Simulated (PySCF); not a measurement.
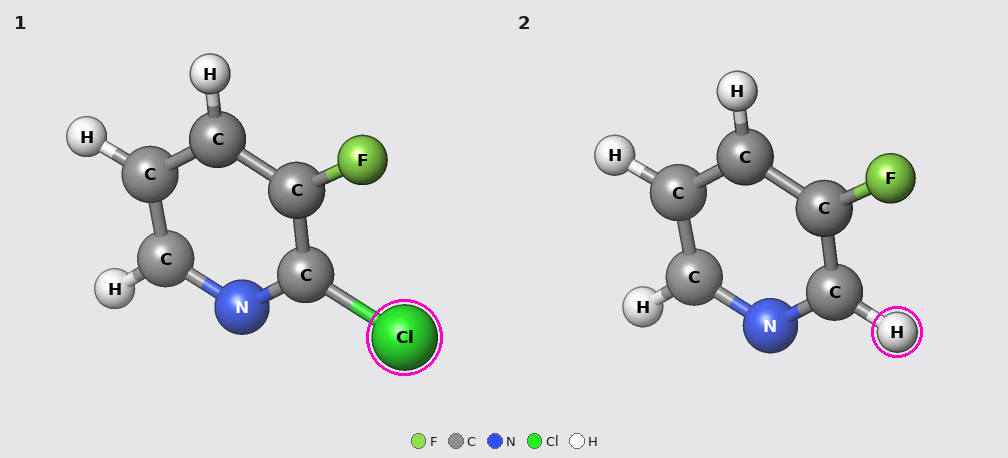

2 molecules with one skeleton, seen from the same side and at one scale; the atom that differs is circled. Each species is neutral and a spin singlet. Computed geometries: PBE0-D3(BJ)/def2-SVP optimisations, one conformation each. Properties computed with PySCF 2.14.0.

One atom differs, called X below: Cl in panel 1, H in panel 2. Their formulas are C5H3ClFN (`Fc1cccnc1Cl`), C5H4FN (`Fc1cccnc1`).

**In which is the lowest vertical singlet excitation larger (ωB97X-D/def2-SVPD)?**

In panel 1 (X = Cl).

**In which is the HOMO–LUMO gap larger (ωB97X-D/def2-SVPD)?**

In panel 2 (X = H).

Give the values. With PBE0-D3(BJ)/def2-SVP: length of X–C (Å), angle C–C–X (°). With ωB97X-D/def2-SVPD: dipole moment (D), HOMO energy (Kohn–Sham orbital) (eV), HOMO–LUMO gap (eV), mean static polarisability (bohr³), lowest vertical singlet excitation (eV).

```json
{"quantity": "length of X–C (Å)", "1 (Cl)": "1.728", "2 (H)": "1.096", "2 − 1": "−0.632"}
{"quantity": "angle C–C–X (°)", "1 (Cl)": "118.4", "2 (H)": "119.5", "2 − 1": "+1.1"}
{"quantity": "dipole moment (D)", "1 (Cl)": "3.51", "2 (H)": "2.08", "2 − 1": "−1.43"}
{"quantity": "HOMO energy (Kohn–Sham orbital) (eV)", "1 (Cl)": "−9.39", "2 (H)": "−9.45", "2 − 1": "−0.06"}
{"quantity": "HOMO–LUMO gap (eV)", "1 (Cl)": "9.68", "2 (H)": "10.03", "2 − 1": "+0.35"}
{"quantity": "mean static polarisability (bohr³)", "1 (Cl)": "77.7", "2 (H)": "62.3", "2 − 1": "−15.4"}
{"quantity": "lowest vertical singlet excitation (eV)", "1 (Cl)": "5.28", "2 (H)": "5.01", "2 − 1": "−0.27"}
```

Wall time of the runs with 11 atoms in the input: PBE0-D3(BJ)/def2-SVP geometry optimisation (2 runs), 40 to 51 s each; TDDFT wB97X-D/def2-SVPD (2 runs), 38 s to 1.8 min each. They ran on one thread of Arm Neoverse V1 (where recorded). This isn't a like-for-like benchmark. Some hosts were shared with other jobs.
